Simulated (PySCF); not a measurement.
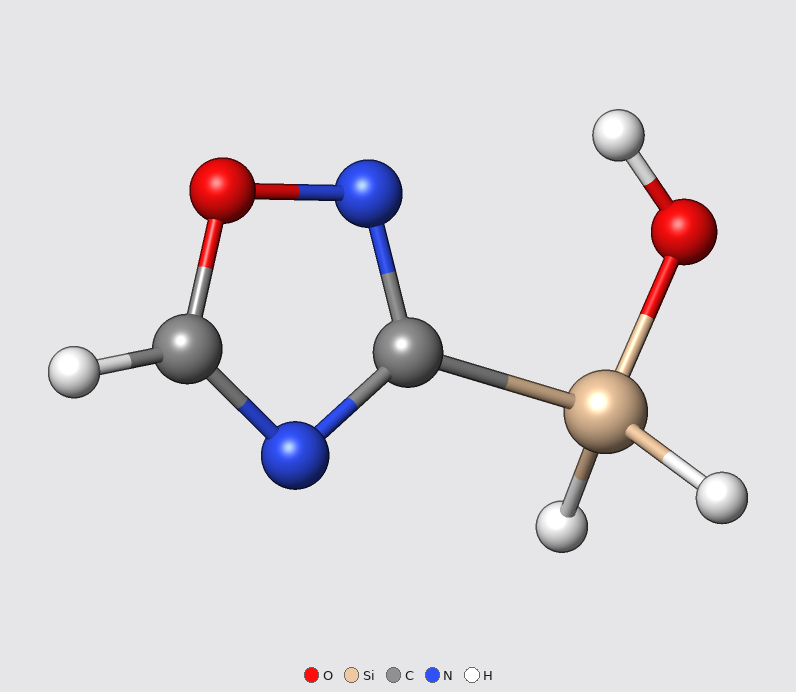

(Drawn from a calculation with PySCF.)

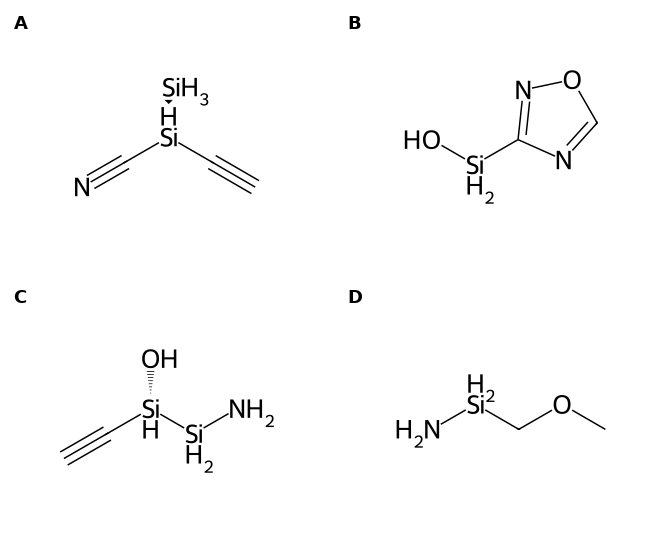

### The first picture shows one of the molecules drawn in the second. Which?

B, `O[SiH2]c1ncon1`.

Time and hardware: 4 timed runs behind this (inputs of 11 to 14 atoms) needed 17 s to 2.2 min of wall time each, on one thread of various Intel Xeon processors. The hosts were shared with other jobs, which can slow a run.
